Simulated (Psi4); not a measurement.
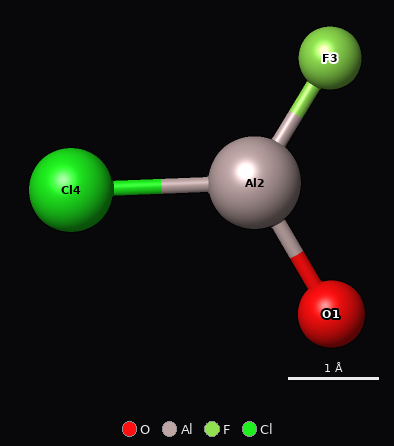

Fig. 1: The input geometry (ball-and-stick view, seen on its broad side; atoms are numbered from 1 in the order of the input). Sticks mark near contacts.

# Single-point calculation of AlClOF (part 1 of 2)

System: AlClOF, multiplicity 2, SMILES [O][Al]([F])[Cl].
Method: B3LYP/def2-QZVPPD, UKS (Psi4 1.11).

The geometry comes from this level: PBE0-D4/def2-TZVP.

Output:
```
Psi4 1.11 release

   => Loading Basis Set <=

    Name: DEF2-QZVPPD
    Role: ORBITAL
    Keyword: BASIS

         ---------------------------------------------------------
                                   SCF
                              UKS Reference
                        1 Threads,   1525 MiB Core
         ---------------------------------------------------------

  ==> Geometry <==

    Molecular point group: c1
    Full point group: C1

    Geometry (in Angstrom), charge = 0, multiplicity = 2:

       Center              X                  Y                   Z               Mass
    ------------   -----------------  -----------------  -----------------  -----------------
         O            1.218568266009     0.446103068316     1.499440623178    15.994914619570
         AL           0.287168266009    -0.240796931684     0.221340623178    26.981538530000
         F            0.503368266009    -1.816796931684    -0.144259376822    18.998403162730
         CL          -1.052431733991     0.968803068316    -0.778259376822    34.968852682000

  Running in c1 symmetry.

  Rotational constants: A =      0.23347  B =      0.10775  C =      0.07372 [cm^-1]
  Rotational constants: A =   6999.17390  B =   3230.22767  C =   2210.19041 [MHz]
  Nuclear repulsion =  186.705653566765818

  Charge       = 0
  Multiplicity = 2
  Electrons    = 47
  Nalpha       = 24
  Nbeta        = 23

  ==> Algorithm <==

  SCF Algorithm Type is DF.
  DIIS enabled.
  MOM disabled.
  Fractional occupation disabled.
  Guess Type is SAD.
  Energy threshold   = 1.00e-06
  Density threshold  = 1.00e-06
  Integral threshold = 1.00e-12

  ==> Primary Basis <==

  Basis Set: DEF2-QZVPPD
    Blend: DEF2-QZVPPD
    Number of shells: 89
    Number of basis functions: 287
    Number of Cartesian functions: 353
    Spherical Harmonics?: true
    Max angular momentum: 4

  ==> DFT Potential <==

   => LibXC <=

    Version 7.1.2

   => Composite Functional: B3LYP <=

    B3LYP Hyb-GGA Exchange-Correlation Functional

    Deriv               =              1
    GGA                 =           TRUE
    Meta                =          FALSE

    Exchange Hybrid     =           TRUE
    MP2 Hybrid          =          FALSE

   => Exchange Functionals <=

    0.0800   Slater exchange
    0.7200         Becke 88

   => Exact (HF) Exchange <=

    0.2000               HF

   => Correlation Functionals <=

    0.1900   Vosko, Wilk & Nusair (VWN5_RPA)
    0.8100   Lee, Yang & Parr

   => LibXC Density Thresholds  <==

    XC_HYB_GGA_XC_B3LYP:  1.00E-15

   => Molecular Quadrature <=

    Radial Scheme          =       TREUTLER
    Pruning Scheme         =           NONE
    Nuclear Scheme         =       TREUTLER

    Blocking Scheme        =         OCTREE
    BS radius alpha        =              1
    Pruning alpha          =              1
    Radial Points          =             99
    Spherical Points       =            590
    Total Points           =         227727
    Total Blocks           =           1750
    Max Points             =            256
    Max Functions          =            264
    Weights Tolerance      =       1.00E-15

   => Loading Basis Set <=

    Name: (DEF2-QZVPPD AUX)
    Role: JKFIT
    Keyword: DF_BASIS_SCF

  ==> Integral Setup <==

  DFHelper Memory: AOs need 0.256 GiB; user supplied 0.256 GiB.
  SCF_SUBTYPE=INCORE selected. In-core MEM_DF algorithm will be used.
  Using in-core AOs.

  ==> MemDFJK: Density-Fitted J/K Matrices <==

    J tasked:                   Yes
    K tasked:                   Yes
    wK tasked:                   No
    Memory [MiB]:               262
    Algorithm:                 Core
    Schwarz Cutoff:           1E-12
    Mask sparsity (%):       5.5943
    Fitting Condition:        1E-10

   => Auxiliary Basis Set <=

  Basis Set: (DEF2-QZVPPD AUX)
    Blend: DEF2-UNIVERSAL-JKFIT
    Number of shells: 126
    Number of basis functions: 410
    Number of Cartesian functions: 496
    Spherical Harmonics?: true
    Max angular momentum: 4

  Cached 50.0% of DFT collocation blocks in 0.659 [GiB].

  Minimum eigenvalue in the overlap matrix is 4.8996828862E-05.
  Reciprocal condition number of the overlap matrix is 5.8489135700E-06.
    Using symmetric orthogonalization.

  ==> Pre-Iterations <==

  SCF Guess: Superposition of Atomic Densities via on-the-fly atomic UHF (no occupation information).

   -------------------------
    Irrep   Nso     Nmo
   -------------------------
     A        287     287
   -------------------------
    Total     287     287
   -------------------------

  ==> Iterations <==

                           Total Energy        Delta E     RMS |[F,P]|

   @DF-UKS iter SAD:  -877.15534923267910   -8.77155e+02   0.00000e+00
   @DF-UKS iter   1:  -877.25937102503360   -1.04022e-01   4.12973e-03 DIIS/ADIIS
   @DF-UKS iter   2:  -868.34657468334694    8.91280e+00   9.32131e-03 DIIS/ADIIS
   @DF-UKS iter   3:  -877.51595867491494   -9.16938e+00   2.70130e-03 DIIS/ADIIS
   @DF-UKS iter   4:  -877.77181953464856   -2.55861e-01   2.49343e-03 DIIS/ADIIS
   @DF-UKS iter   5:  -877.93839542425746   -1.66576e-01   9.43782e-04 DIIS/ADIIS
   @DF-UKS iter   6:  -877.96013157623656   -2.17362e-02   7.04797e-04 DIIS/ADIIS
   @DF-UKS iter   7:  -877.97825942401096   -1.81278e-02   2.33960e-04 DIIS/ADIIS
   @DF-UKS iter   8:  -877.98075133031273   -2.49191e-03   5.34994e-05 DIIS
   @DF-UKS iter   9:  -877.98084410468664   -9.27744e-05   1.43200e-05 DIIS
   @DF-UKS iter  10:  -877.98085420293637   -1.00982e-05   4.09906e-06 DIIS
   @DF-UKS iter  11:  -877.98085610346459   -1.90053e-06   2.25521e-06 DIIS
   @DF-UKS iter  12:  -877.98085738709256   -1.28363e-06   1.43773e-06 DIIS
   @DF-UKS iter  13:  -877.98085821838254   -8.31290e-07   8.50126e-07 DIIS
  Energy and wave function converged.

  ==> Post-Iterations <==

   Electrons on quadrature grid:
      Nalpha   =   24.0000003311 ; deviation = 3.311e-07
      Nbeta    =   23.0000002986 ; deviation = 2.986e-07
      Ntotal   =   47.0000006297 ; deviation = 6.297e-07

   @Spin Contamination Metric:   3.342768334E-03
   @S^2 Expected:                7.500000000E-01
   @S^2 Observed:                7.533427683E-01
   @S   Expected:                5.000000000E-01
   @S   Observed:                5.000000000E-01

    Orbital Energies [Eh]
    ---------------------

    Alpha Occupied:

       1A   -101.545543     2A    -56.091937     3A    -24.677677
       4A    -19.202213     5A     -9.478426     6A     -7.236928
       7A     -7.233644     8A     -7.233454     9A     -4.193999
      10A     -2.750670    11A     -2.745619    12A     -2.744232
      13A     -1.180840    14A     -0.993391    15A     -0.844015
      16A     -0.500569    17A     -0.456213    18A     -0.446765
      19A     -0.441340    20A     -0.424783    21A     -0.400600
      22A     -0.378658    23A     -0.361736    24A     -0.359302

    Alpha Virtual:

      25A     -0.067163    26A     -0.028666    27A      0.011013
      28A      0.020070    29A      0.028168    30A      0.031956
      31A      0.046696    32A      0.048284    33A      0.053151
      34A      0.055914    35A      0.061720    36A      0.077418
      37A      0.082611    38A      0.110020    39A      0.117269
      40A      0.120270    41A      0.122769    42A      0.130973
      43A      0.140643    44A      0.143160    45A      0.146783
      46A      0.160944    47A      0.161872    48A      0.166984
      49A      0.169426    50A      0.182812    51A      0.197024
      52A      0.216383    53A      0.229225    54A      0.230499
      55A      0.243377    56A      0.253559    57A      0.260324
      58A      0.298006    59A      0.322823    60A      0.325541
      61A      0.342674    62A      0.378478    63A      0.381194
      64A      0.399346    65A      0.404783    66A      0.406130
      67A      0.417690    68A      0.432480    69A      0.440247
      70A      0.441218    71A      0.462658    72A      0.478094
      73A      0.480096    74A      0.490412    75A      0.496017
      76A      0.515168    77A      0.517546    78A      0.535278
      79A      0.552171    80A      0.553707    81A      0.572686
      82A      0.578296    83A      0.593322    84A      0.601685
      85A      0.628743    86A      0.644598    87A      0.666477
      88A      0.670262    89A      0.732335    90A      0.741318
      91A      0.742405    92A      0.767441    93A      0.787551
      94A      0.794558    95A      0.837219    96A      0.837542
      97A      0.862629    98A      0.899948    99A      0.966531
     100A      0.978134   101A      0.991195   102A      1.100463
     103A      1.178287   104A      1.208853   105A      1.224516
     106A      1.233825   107A      1.257226   108A      1.260622
     109A      1.287919   110A      1.293092   111A      1.294033
     112A      1.309184   113A      1.311571   114A      1.343237
     115A      1.345484   116A      1.361968   117A      1.387272
     118A      1.394328   119A      1.414935   120A      1.421238
     121A      1.436920   122A      1.482443   123A      1.487646
     124A      1.494345   125A      1.536484   126A      1.559772
     127A      1.559954   128A      1.576854   129A      1.614664
     130A      1.631953   131A      1.655547   132A      1.657093
     133A      1.691314   134A      1.759572   135A      1.802047
     136A      1.819817   137A      1.827367   138A      1.856442
     139A      1.881780   140A      1.906997   141A      1.929565
     142A      1.963421   143A      2.000377   144A      2.003450
     145A      2.014632   146A      2.109916   147A      2.165486
     148A      2.230758   149A      2.247214   150A      2.262458
     151A      2.377036   152A      2.381491   153A      2.422282
     154A      2.491971   155A      2.549649   156A      2.726109
     157A      2.796939   158A      2.952179   159A      3.015990
     160A      3.111754   161A      3.166458   162A      3.343151
     163A      3.359826   164A      3.388644   165A      3.400032
     166A      3.427009   167A      3.460433   168A      3.530658
     169A      3.541781   170A      3.557748   171A      3.567413
     172A      3.576467   173A      3.599114   174A      3.630755
     175A      3.638568   176A      3.690586   177A      3.728129
     178A      3.758656   179A      3.780473   180A      3.857249
     181A      3.892415   182A      3.903620   183A      3.929674
     184A      3.932461   185A      3.983966   186A      3.991724
     187A      4.032538   188A      4.087452   189A      4.087710
     190A      4.150097   191A      4.195003   192A      4.208161
     193A      4.216093   194A      4.249514   195A      4.263483
     196A      4.310062   197A      4.414398   198A      4.505431
     199A      4.530398   200A      4.539643   201A      4.548098
     202A      4.641177   203A      4.690833   204A      4.789525
     205A      4.791674   206A      4.888224   207A      5.005123
     208A      5.157357   209A      5.238255   210A      5.299957
     211A      5.352587   212A      5.446489   213A      5.538426
     214A      5.610081   215A      5.675286   216A      5.824745
     217A      5.989968   218A      6.330142   219A      6.448434
     220A      6.607609   221A      7.183245   222A      7.526394
     223A      8.332207   224A      8.503070   225A      8.719868
     226A      8.779281   227A      8.781021   228A      8.803748
     229A      8.827893   230A      8.851029   231A      8.902019
     232A      8.930808   233A      8.931361   234A      9.213864
     235A     10.707334   236A     10.719677   237A     10.755958
     238A     10.801458   239A     10.860938   240A     10.871810
     241A     11.001275   242A     11.030792   243A     11.133917
     244A     11.306831   245A     11.342089   246A     11.385452
     247A     11.385554   248A     11.387751   249A     11.390987
     250A     11.405521   251A     11.411045   252A     11.424318
     253A     11.481788   254A     11.505962   255A     11.550636
     256A     11.992862   257A     12.014371   258A     12.235324
     259A     12.261526   260A     12.487729   261A     12.992387
     262A     13.528986   263A     14.563601   264A     14.571480
     265A     14.709478   266A     14.771438   267A     14.867226
```

Cost: the Psi4 run behind this (4 atoms in its input) took 86 s on one thread of Intel Xeon Platinum 8259CL (Skylake/Cascade Lake). Launch command: `psi4 alclfo.in alclfo.out -n 1`. The host was shared with other jobs, which can slow a run.
